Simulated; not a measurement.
# Gap against strain: armchair GaN nanoribbon (N = 7, H edges)

**Method.** Plane waves with PAW datasets, PBE, Fermi-Dirac smearing of 0.05 eV, no spin-orbit coupling. The period is scaled from its relaxed value of 5.571 Å and the atoms relax, within the symmetry of the start, at each strain ε (in %); gaps, in eV, are read on a band path.

```
period (Å)  energy (eV a cell)  place of the conduction minimum (Γ = 0, Z = 1)   ε    gap
     5.348              +0.278                                            0.00  −4  2.732
     5.460              +0.070                                            0.00  −2    2.7
     5.571               0.000                                            0.00   0  2.623
     5.682              +0.070                                            0.00   2   2.52
     5.794              +0.277                                            0.00   4   2.39
```

One run is withheld: period (Å) = 5.905, with ε = 6. Fit a straight line gap = a + b × ε to the 5 rows shown and predict it.

**Fit.** The means are 0 for ε and 2.593 for gap. The sum of products of deviations is −1.729 and the sum of squares in ε is 40, so b = −1.729 / 40 = −0.04322 and a = 2.593 − (−0.04322) × 0 = 2.593. The residuals' standard deviation, with 3 degrees of freedom, is σ = 0.034.

**Prediction.** gap = 2.593 + (−0.04322) × 6 = 2.334. The run gave 2.232, so the prediction less the run is +0.1. The standard error of a prediction there, σ√(1 + 1/5 + (6 − 0)²/40), is 0.05, and the miss is 2 times that, for a point outside the fitted range. With so few rows σ is itself uncertain.

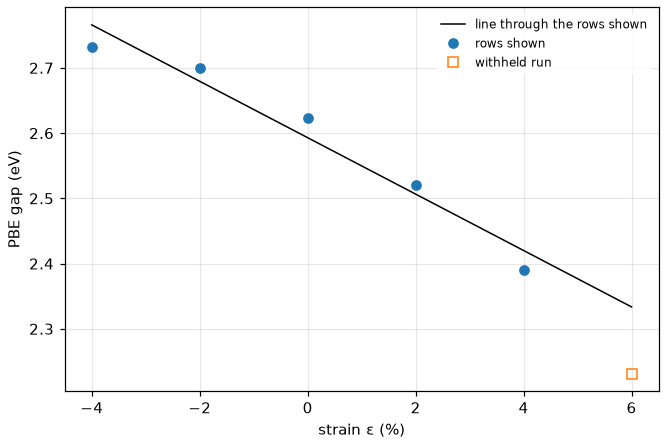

The fitted line, the rows shown and the withheld run.

The gap narrows at every step from compression to tension.

**Limits.** Kohn-Sham gaps of a wire among periodic images, which in a check on one flat ribbon (7 Å apart) lowered the gap by 0.2 eV and flattened the slope; the slope b × 100 is a mean deformation potential of the gap, in eV per unit strain. Between neighbouring runs it lies between −7.9 and −1.6 eV, so a bend, a kink or scatter between runs makes one line a rough account. The unstrained row comes from a denser mesh than the others, which shifts its energy a little. Series of this kind are told only where this holds: a gap at every strain (compound wires with polar facets were set aside first). 88 of 101 did.

Measured cost of this study's runs, whether or not they are used above (PBE, Ga7H4N7, 18 atoms, cutoff 420 eV), all on 4 threads of Arm Neoverse V2, shared host:

| run | k-mesh | runs | wall time |
| --- | --- | --- | --- |
| cell relaxation | 1×1×15 | 1 | 52 s |
| SCF, bands and DOS | 1×1×15 | 1 | 96 s |
| relaxation of atoms and bands | 1×1×12 | 1 | 2.1 min |
| relaxation of atoms and bands | 1×1×11 | 4 | 1.8 to 2 min each |

[Logs are printed without paths, hosts, clocks, repeated set-up lines and the standing remarks that a program may print on its own settings, such as how far it seeks lower states.]
